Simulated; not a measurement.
## H_i (antibonding, by Se) (0) in a 54-atom cell of CdSe (F-43m)

How does the lattice of CdSe (F-43m) respond to H_i (antibonding, by Se) at charge 0, and which states lie at the filling edge? The model is a cell of 54 host atoms with 1 H put in.

Method: plane-wave PAW DFT, r2SCAN; relaxation and single points of a defect supercell.

### 1. Starting point

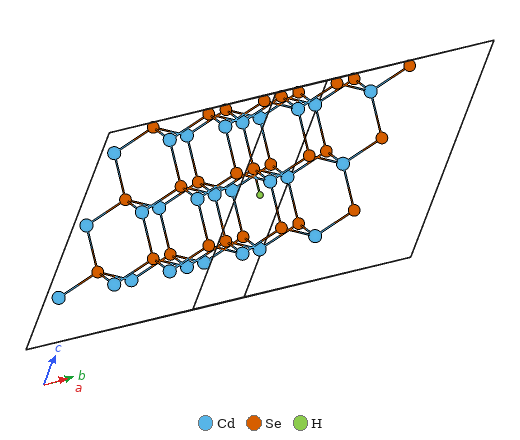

Start, viewed from a free direction; cadmium blue, selenium orange, hydrogen green.

The cell holds 55 atoms: 27 Cd, 27 Se and 1 H. Its edges and angles: a = 13.013 Å, b = 13.013 Å, c = 13.013 Å, α = 60.0°, β = 60.0°, γ = 60.0°. It derives from CdSe (space group F-43m). Nearest the centre at fractional (0.464, 0.464, 0.276): H55 at 0.00 Å, Se28 at 1.49 Å, Cd27 at 2.58 Å, Cd45 at 2.58 Å, Cd33 at 2.58 Å, Se26 at 3.24 Å, Se44 at 3.24 Å, Se32 at 3.24 Å.

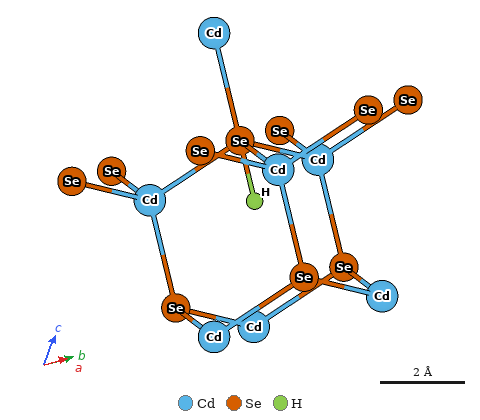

The atoms within 5 Å of the centre.

The host's dielectric constants go in as inputs: 8.43 for the electrons alone, 12.20 with the ions, computed on the host (DFPT, PBEsol, on the r2SCAN cell), and a cell off the functional's own equilibrium shifts the ionic part.

The cell's shortest repeat is 13.0 Å.

The total moment is held at 1 μB.

### 2. Relaxing the atoms, r2SCAN

Random displacements of about 0.05 Å break the site symmetry at the start, so that the relaxation can reach a distorted minimum if there is one. Forces are taken at one point at (¼, ¼, ¼). The electron count is odd, so at least one spin is unpaired; this run locks the moment at 1 μB.

q0_M1.relax/input.yaml reads:

```yaml
crystal:
  lattice:
    - [0.0, 9.20141056, 9.20141056]
    - [9.20141056, 0.0, 9.20141056]
    - [9.20141056, 9.20141056, 0.0]
  atoms:
    - { symbol: Cd, position: [0.0, 0.0, 0.0] }
    - { symbol: Se, position: [0.08333333, 0.08333333, 0.08333333] }
    - { symbol: Cd, position: [0.0, 0.0, 0.33333333] }
    - { symbol: Se, position: [0.08333333, 0.08333333, 0.41666667] }
    - { symbol: Cd, position: [0.0, 0.0, 0.66666667] }
    - { symbol: Se, position: [0.08333333, 0.08333333, 0.75] }
    - { symbol: Cd, position: [0.0, 0.33333333, 0.0] }
    - { symbol: Se, position: [0.08333333, 0.41666667, 0.08333333] }
    - { symbol: Cd, position: [0.0, 0.33333333, 0.33333333] }
    - { symbol: Se, position: [0.08333333, 0.41666667, 0.41666667] }
    - { symbol: Cd, position: [0.0, 0.33333333, 0.66666667] }
    - { symbol: Se, position: [0.08333333, 0.41666667, 0.75] }
    - { symbol: Cd, position: [0.0, 0.66666667, 0.0] }
    - { symbol: Se, position: [0.08333333, 0.75, 0.08333333] }
    - { symbol: Cd, position: [0.0, 0.66666667, 0.33333333] }
    - { symbol: Se, position: [0.08333333, 0.75, 0.41666667] }
    - { symbol: Cd, position: [0.0, 0.66666667, 0.66666667] }
    - { symbol: Se, position: [0.08333333, 0.75, 0.75] }
    - { symbol: Cd, position: [0.33333333, 0.0, 0.0] }
    - { symbol: Se, position: [0.41666667, 0.08333333, 0.08333333] }
    - { symbol: Cd, position: [0.33333333, 0.0, 0.33333333] }
    - { symbol: Se, position: [0.41666667, 0.08333333, 0.41666667] }
    - { symbol: Cd, position: [0.33333333, 0.0, 0.66666667] }
    - { symbol: Se, position: [0.41666667, 0.08333333, 0.75] }
    - { symbol: Cd, position: [0.33333333, 0.33333333, 0.0] }
    - { symbol: Se, position: [0.41666667, 0.41666667, 0.08333333] }
    - { symbol: Cd, position: [0.33333333, 0.33333333, 0.33333333] }
    - { symbol: Se, position: [0.41666667, 0.41666667, 0.41666667] }
    - { symbol: Cd, position: [0.33333333, 0.33333333, 0.66666667] }
    - { symbol: Se, position: [0.41666667, 0.41666667, 0.75] }
    - { symbol: Cd, position: [0.33333333, 0.66666667, 0.0] }
    - { symbol: Se, position: [0.41666667, 0.75, 0.08333333] }
    - { symbol: Cd, position: [0.33333333, 0.66666667, 0.33333333] }
    - { symbol: Se, position: [0.41666667, 0.75, 0.41666667] }
    - { symbol: Cd, position: [0.33333333, 0.66666667, 0.66666667] }
    - { symbol: Se, position: [0.41666667, 0.75, 0.75] }
    - { symbol: Cd, position: [0.66666667, 0.0, 0.0] }
    - { symbol: Se, position: [0.75, 0.08333333, 0.08333333] }
    - { symbol: Cd, position: [0.66666667, 0.0, 0.33333333] }
    - { symbol: Se, position: [0.75, 0.08333333, 0.41666667] }
    - { symbol: Cd, position: [0.66666667, 0.0, 0.66666667] }
    - { symbol: Se, position: [0.75, 0.08333333, 0.75] }
    - { symbol: Cd, position: [0.66666667, 0.33333333, 0.0] }
    - { symbol: Se, position: [0.75, 0.41666667, 0.08333333] }
    - { symbol: Cd, position: [0.66666667, 0.33333333, 0.33333333] }
    - { symbol: Se, position: [0.75, 0.41666667, 0.41666667] }
    - { symbol: Cd, position: [0.66666667, 0.33333333, 0.66666667] }
    - { symbol: Se, position: [0.75, 0.41666667, 0.75] }
    - { symbol: Cd, position: [0.66666667, 0.66666667, 0.0] }
    - { symbol: Se, position: [0.75, 0.75, 0.08333333] }
    - { symbol: Cd, position: [0.66666667, 0.66666667, 0.33333333] }
    - { symbol: Se, position: [0.75, 0.75, 0.41666667] }
    - { symbol: Cd, position: [0.66666667, 0.66666667, 0.66666667] }
    - { symbol: Se, position: [0.75, 0.75, 0.75] }
    - { symbol: H, position: [0.463513, 0.463513, 0.276127] }
  host:
    repeats: [3, 3, 3]
    atoms:
      - { symbol: Cd, position: [0.0, 0.0, 0.0] }
      - { symbol: Se, position: [0.25, 0.25, 0.25] }
basis:
  ecutwfc: 500
  xc_grid: 2
hamiltonian:
  xc: r2scan
  pseudopotentials: { kind: paw, paw: { folder: soft_1 } }
kpoints:
  mp_grid: { grid: [1, 1, 1], shift: [0.25, 0.25, 0.25] }
magnetization:
  spin_polarized: true
  initial_magnetization: 1
  spin_locking: { lock_magnetization: hard }
scf:
  occupations: { method: fixed }
  max_iter: 60
output:
  forces: true
  charged_corrections:
    epsilon: 8.43
    static_epsilon: 12.2
    defect_position: [0.463513, 0.463513, 0.276127]
relax:
  f_tol: 0.02
  max_steps: 80
  random_displacement: { amplitude: 0.05, seed: 181 }
checkpoint:
  write: "../q0_M1.relax.run"
  compress: false
  write_wavefunctions: true
  write_every: 100000
```

Started as:

```sh
$ dft run input.yaml --threads 32 --pin off --max-ram 56524MiB --backend cuda --events-out ev --progress --plain --runs-dir out --max-vram 78GiB
```

Log:

```text
Warning: This run holds its total moment fixed (magnetization.spin_locking.lock_magnetization: hard) and mixes its density by anderson or broyden (scf.mixing.algorithm, typed or taken by auto). Slabs  [...]
Engine: dft, aarch64-unknown-linux-gnu
[...]
Pseudopotential: Cd, paw, valence charge 20, recommended cutoff 500 eV (meta_gga), soft_1/Cd.paw
Pseudopotential: Se, paw, valence charge 16, recommended cutoff 500 eV (meta_gga), soft_1/Se.paw
Pseudopotential: H, paw, valence charge 1, recommended cutoff 500 eV (meta_gga), soft_1/H.paw
Functional definition: r2SCAN
[...]
Crystal: 55 atoms, lattice volume = 1558.092 Å³
Basis set: ecut = 500 eV, 39597 PW (Γ), exchange–correlation on 192×192×192 points (8 copies of the dense FFT grid, shifted against one another)
[...]
spin=Collinear: Resta preconditioning applied to the charge; magnetization (m = ρ↑ − ρ↓) channel mixes plain (no charge-response kernel on spin).
SCF iter   2: F=—  HF=-371207.631782 eV  |F-HF|=—  |Δ(HF+E_count)|=    7.60e0  Δρ=1.58e-2 (↑1.56e-2 ↓1.58e-2)  dr2=1.31e1  dr2_τ=1.24e-1  dr2_m=8.03e-4  M=1.000 μB ∫|m|=1.048 μB  β_m=1.20  ethr=3.10e- [...]
[...]
SCF iter  12: F=-371204.647198 eV  HF=-371204.647199 eV  |F-HF|=4.49e-7  |Δ(HF+E_count)|=   8.58e-6  Δρ=1.15e-5 (↑1.15e-5 ↓1.09e-5)  dr2=4.57e-6  dr2_τ=3.59e-8  dr2_m=6.60e-8  M=1.000 μB ∫|m|=1.099 μB [...]
SCF 1 converged in 12 iterations: F = -371204.647198 eV  dr2 = 4.57e-6
[...]
relax step   1: F+E_penalty+E_count = -371204.64719828 eV  Δ(F+E_penalty+E_count) = +0.000e0 eV  max|allowed force component| = 1.007e0 eV/Å  Δτ_max = 0.0000 Å  (12 SCF iters, dr2 threshold 1.00e-5 eV [...]
[...]
relax step   8: F+E_penalty+E_count = -371205.79582583 eV  Δ(F+E_penalty+E_count) = -5.079e-4 eV  max|allowed force component| = 9.460e-3 eV/Å  Δτ_max = 0.0173 Å  (8 SCF iters, accepted)
[...]
SCF converged after 2 iterations
[...]
```

Wall time 20 s (1 × NVIDIA GB200 with 32 threads of Arm Neoverse V2, shared host); peak memory 4.3 GiB.

Step by step:

| step | energy less that of the first step (eV) | largest force component (eV/Å) |
| --- | --- | --- |
| 1 | 0.0000 | 1.0070 |
| 2 | -0.8964 | 0.7377 |
| 3 | -1.0667 | 0.4589 |
| 4 | -1.1245 | 0.1064 |
| 5 | -1.1439 | 0.1241 |
| 6 | -1.1480 | 0.0327 |
| 7 | -1.1481 | 0.0272 |
| 8 | -1.1486 | 0.0095 |

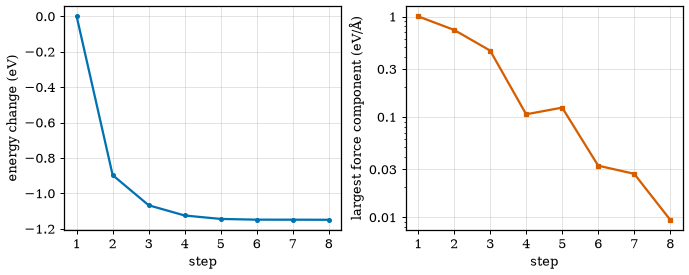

Energy and largest force along the relaxation.

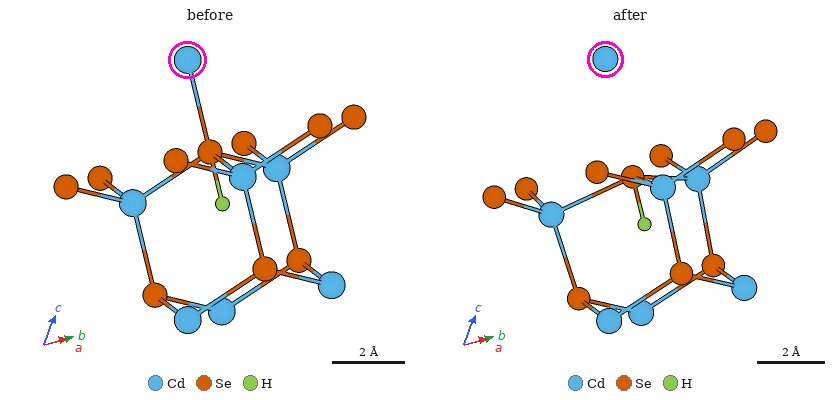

Before and after: the atoms that start within 5 Å of the centre. Cd29, which moves most, is ringed if it is among them. Bonds to atoms that aren't drawn are left out.

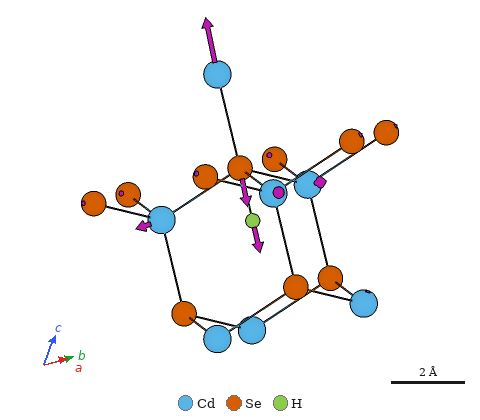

Displacements in the relaxation from the typed sites near the centre, exaggerated, the mean shift taken out; the longest in the cell stands for 0.60 Å.

The atoms that moved most (Å, from the sites as typed, ahead of the random displacement, the mean shift of all atoms taken out):

| atom | dx | dy | dz | length |
| --- | --- | --- | --- | --- |
| Cd29 | 0.352 | 0.353 | -0.328 | 0.597 |
| Se28 | -0.222 | -0.222 | 0.204 | 0.375 |
| H55 | -0.205 | -0.198 | 0.199 | 0.347 |
| Cd45 | -0.093 | 0.179 | 0.093 | 0.223 |
| Cd33 | 0.173 | -0.095 | 0.092 | 0.218 |
| Cd27 | -0.099 | -0.101 | -0.164 | 0.217 |
| Se30 | 0.008 | 0.008 | 0.078 | 0.079 |
| Cd47 | -0.019 | 0.065 | 0.023 | 0.072 |

The largest force component ends at 0.0095 eV/Å, within the tolerance of 0.02 eV/Å. The energy fell by 1.15 eV, counted from the randomly displaced start.

Neighbours of H55 at the end:

| atom | distance (Å) |
| --- | --- |
| Se28 | 1.466 |
| Cd27 | 2.874 |
| Cd45 | 2.885 |
| Cd33 | 2.887 |
| Se44 | 3.030 |
| Se26 | 3.034 |
| Se32 | 3.038 |
| Cd43 | 3.592 |
| Cd49 | 3.594 |
| Cd31 | 3.600 |

### 3. Single point

Defect states can disperse in a cell of this size, so the energy is taken again at a 2×2×2 shifted mesh, on the relaxed structure. This run also reports how far each state near the gap is spread, and the spin density at the nuclei.

The sampling is now a 2×2×2 shifted mesh.

q0_M1.point/input.yaml reads:

```yaml
crystal:
  checkpoint: "../q0_M1.relax.run"
  host: checkpoint
basis:
  ecutwfc: 500
  xc_grid: 2
hamiltonian:
  xc: r2scan
  pseudopotentials: { kind: paw, paw: { folder: soft_1 } }
kpoints:
  mp_grid: { grid: [2, 2, 2], shift: [0.5, 0.5, 0.5] }
magnetization:
  spin_polarized: true
  initial_magnetization: 1
  spin_locking: { lock_magnetization: hard }
scf:
  occupations: { method: fermi_dirac, width: 0.01 }
  max_iter: 60
output:
  forces: true
  eigenvalues: true
  charged_corrections:
    epsilon: 8.43
    static_epsilon: 12.2
    defect_position: [0.463513, 0.463513, 0.276127]
  eigenstates: { localisation: true }
  populations: true
  efg: {}
checkpoint:
  read: "../q0_M1.relax.run"
  write: "../q0_M1.point.run"
  compress: false
  write_wavefunctions: false
  write_every: 100000
```

Log:

```text
[...]
crystal.checkpoint: the structure is that of <dir>, a `relax` run, at its step 8: its result, under r2scan at a charge of 0 e; 55 atoms read, 0 with a starting moment; crystal.structure_sha256 for thi [...]
Cd: output.efg is read without spin–orbit coupling, which moves field gradients at and beside such atoms by some per cent and up to a factor of two; PAW files take it under magnetization.noncollinear  [...]
[...]
Crystal: 55 atoms, lattice volume = 1558.092 Å³
Basis set: ecut = 500 eV, 39597 PW (Γ), exchange–correlation on 192×192×192 points (8 copies of the dense FFT grid, shifted against one another)
Bands: 585, of which v1, the nominal top of the filled ones, is band 487 counted from 1 (486 counted from 0)
[...]
k-points: 4 of 8 (time reversal used)
[...]
SCF 1 converged in 11 iterations: F = -371207.358010 eV  dr2 = 1.99e-8
[...]
SCF converged after 11 iterations
[...]
--- Löwdin populations: 55 sites ---
[...]
spilling = 0.004937 (of n_electrons = 973.000000)
[...]
```

Wall time 15 s (1 × NVIDIA GB200 with 32 threads); peak memory 5.4 GiB; 3.8 min of CPU time.

Under r2SCAN at a 2×2×2 shifted mesh the largest force component on this structure is 0.10 eV/Å, so it isn't at rest in these settings.

States next to the filling edge at the first k-point, on the run's own zero (eigenstates.tsv). The participation number counts the atoms that a state is spread over, of 55; bands count from 0.

| spin | band | energy (eV) | occupation | participation | largest share on | share |
| --- | --- | --- | --- | --- | --- | --- |
| down | 480 | 6.098 | 1.00 | 36.8 | Se6 | 0.05 |
| down | 481 | 6.113 | 1.00 | 34.4 | Se48 | 0.05 |
| down | 482 | 6.261 | 1.00 | 36.9 | Se54 | 0.05 |
| down | 483 | 6.266 | 1.00 | 38.7 | Se2 | 0.04 |
| down | 484 | 6.584 | 1.00 | 34.3 | Se14 | 0.04 |
| down | 485 | 6.604 | 1.00 | 36.6 | Se14 | 0.04 |
| down | 486 | 8.244 | 0.00 | 53.7 | Cd29 | 0.02 |
| down | 487 | 9.333 | 0.00 | 38.4 | Cd29 | 0.08 |
| down | 488 | 9.461 | 0.00 | 35.1 | Cd29 | 0.09 |
| down | 489 | 9.595 | 0.00 | 37.8 | Cd45 | 0.06 |
| down | 490 | 9.741 | 0.00 | 38.9 | Cd29 | 0.05 |
| up | 481 | 6.099 | 1.00 | 34.4 | Se48 | 0.05 |
| up | 482 | 6.247 | 1.00 | 36.9 | Se54 | 0.05 |
| up | 483 | 6.252 | 1.00 | 38.7 | Se2 | 0.04 |
| up | 484 | 6.570 | 1.00 | 34.2 | Se14 | 0.04 |
| up | 485 | 6.590 | 1.00 | 36.6 | Se14 | 0.04 |
| up | 486 | 8.211 | 1.00 | 53.8 | Cd29 | 0.02 |
| up | 487 | 9.297 | 0.00 | 35.3 | Cd29 | 0.09 |
| up | 488 | 9.427 | 0.00 | 35.8 | Cd29 | 0.08 |
| up | 489 | 9.565 | 0.00 | 38.5 | Cd45 | 0.06 |
| up | 490 | 9.710 | 0.00 | 39.1 | Cd29 | 0.05 |
| up | 491 | 9.753 | 0.00 | 41.8 | Cd17 | 0.04 |

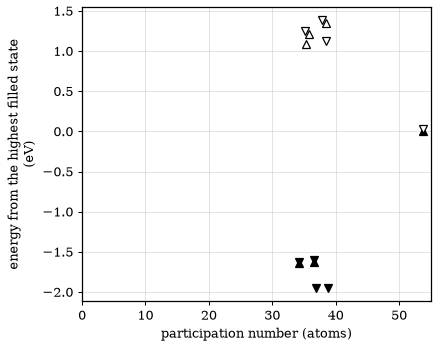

States next to the filling edge at the first k-point: energy against spread. Filled marks are occupied, open marks empty; triangles up and down are the spins.

The atoms' spheres hold 0.49 of the 1 μB, none over 0.02 μB.

Isotropic hyperfine couplings from the contact spin densities (Fermi contact term with core polarisation, no dipolar part), the largest:

| atom | isotope | distance from the centre (Å) | contact spin density (e/Å³) | A (MHz) |
| --- | --- | --- | --- | --- |
| Cd29 | 111Cd | 4.75 | 3.68 | -518.8 |
| Cd11 | 111Cd | 6.04 | 2.08 | -293.5 |
| Cd23 | 111Cd | 6.04 | 2.08 | -293.4 |
| Cd47 | 111Cd | 6.06 | 2.06 | -291.1 |
| Cd35 | 111Cd | 6.05 | 2.06 | -290.8 |
| Cd41 | 111Cd | 6.05 | 2.05 | -289.8 |
| Cd17 | 111Cd | 6.05 | 2.05 | -289.6 |
| Cd45 | 111Cd | 2.79 | 2.01 | -283.9 |
| Cd33 | 111Cd | 2.79 | 2.00 | -282.5 |
| Se12 | 77Se | 5.62 | 2.12 | 268.7 |

### 4. Summary of results

| Quantity | Value |
| --- | --- |
| charge | 0 |
| total moment | 1.00 μB, locked in the input |
| energy gained in the first finished relaxation of this state as set up | 1.15 eV, from the start as set up |
| largest displacement from the places given at the start | 0.60 Å |
| neighbours of H55 | Se 1.47, Cd 2.87, Cd 2.88, Cd 2.89, Se 3.03, Se 3.03, Se 3.04 Å |
| states at the filling edge | highest filled above lowest empty |

What this shows: At charge 0 the cell relaxes by 1.15 eV from its start (a figure that depends in part on that start) in its first finished relaxation; after the last one (r2SCAN) atoms stand up to 0.60 Å from the places given at the start. The energy fell by 1.149 eV from the randomly displaced start; against the sites as typed, Cd29 ends farthest off, by 0.60 Å, once the mean shift is taken out. Under r2SCAN at a 2×2×2 shifted mesh, the highest filled level lies above the lowest empty one, over k-points or spin channels, under a smearing of 0.01 eV. Under r2SCAN the spin or a carrier reads as spread out; as far as it is, those hyperfine couplings shrink as the cell grows and aren't those of a centre alone. What this leaves open: r2SCAN makes the gap too small and tends to spread out bound carriers; spin–orbit coupling, which can matter with heavy atoms, is left out; force components of up to 0.10 eV/Å remain in a run at the final settings.

[Logs are printed without paths, hosts, clocks, repeated set-up lines and the standing remarks that a program may print on its own settings, such as how far it seeks lower states.]

[Hosts, paths, dates, database ids (printed as entryN), source tags and the programs' standing remarks are cut or masked in the printed files.]

[A defect's name tells the site on which it was built; relaxed atoms can leave that site.]

[For some hosts the program warned that the k-mesh of the response run may be too coarse for force constants and the static dielectric constant; such warnings are not shown here.]
